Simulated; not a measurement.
Consider Ti2C (slab).

Input

```
crystal:
  lattice:
    - [3.0064517775, 0.0, 0.0]
    - [-1.5032258887, 2.6036636146, 0.0]
    - [0.0, 0.0, 30.0]
  atoms:
    - { symbol: Ti, position: [0.3333333333, 0.6666666667, 0.538587712] }
    - { symbol: Ti, position: [0.6666666667, 0.3333333333, 0.461412288] }
    - { symbol: C, position: [0.0, 0.0, 0.5] }
  periodic: [true, true, false]
basis:
  ecutwfc: 420
kpoints:
  mp_grid: { grid: [18, 18, 1] }
  band_path:
    path:
      - [0, 0, 0]
      - [0.5, 0, 0]
      - [0.3333333333333, 0.3333333333333, 0]
      - [0, 0, 0]
    npoints: 8
hamiltonian:
  xc: pbe
  dispersion: d3bj
scf:
  occupations: { method: gaussian, width: 0.1 }
output:
  forces: true
  stress: true
  eigenvalues: true
  write_density: true
  write_potential: true
  elf: true
  volumetric_format: npy
efield:
  axis: 3
  amplitude: 0.2
```

Run with:

```sh
dft run input.yaml --threads 1 --pin off --max-ram 2560MiB --backend cpu --events-out ev --progress --plain --runs-dir out
```

Computed without spin polarisation.

All numbers below come from DFT PBE+D3(BJ), scalar-relativistic, plane waves, PAW.

Q: Predict the valence pseudo-density between the atoms.

A: Ti–C (2.09 Å): ρ is about 0.59 e/Å³ halfway.
Ti–Ti (2.89 Å): ρ at the midpoint is about 0.25 e/Å³.

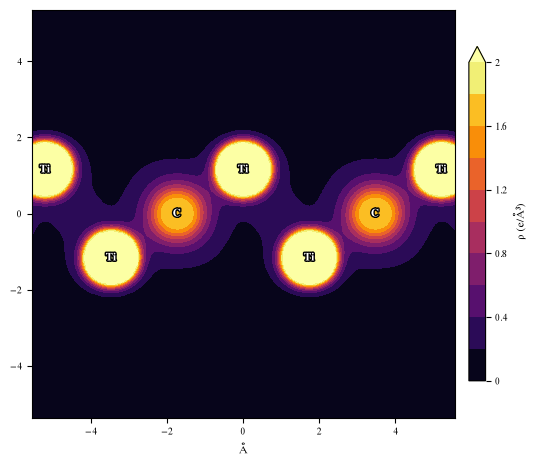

Computed valence pseudo-density on the (110) plane of the calculation cell, a cut from vacuum to vacuum. 

The density is the valence pseudo-density of a PAW calculation; it isn't the true density close to the nuclei.

Timing: the PBE+D3(BJ) single point behind this (3 atoms in its input) took 37 s (wall time) on one thread of Intel Xeon Platinum 8259CL (Skylake/Cascade Lake), with a peak memory of 0.52 GiB. The host was shared, so the time is rough. The program was a development build.
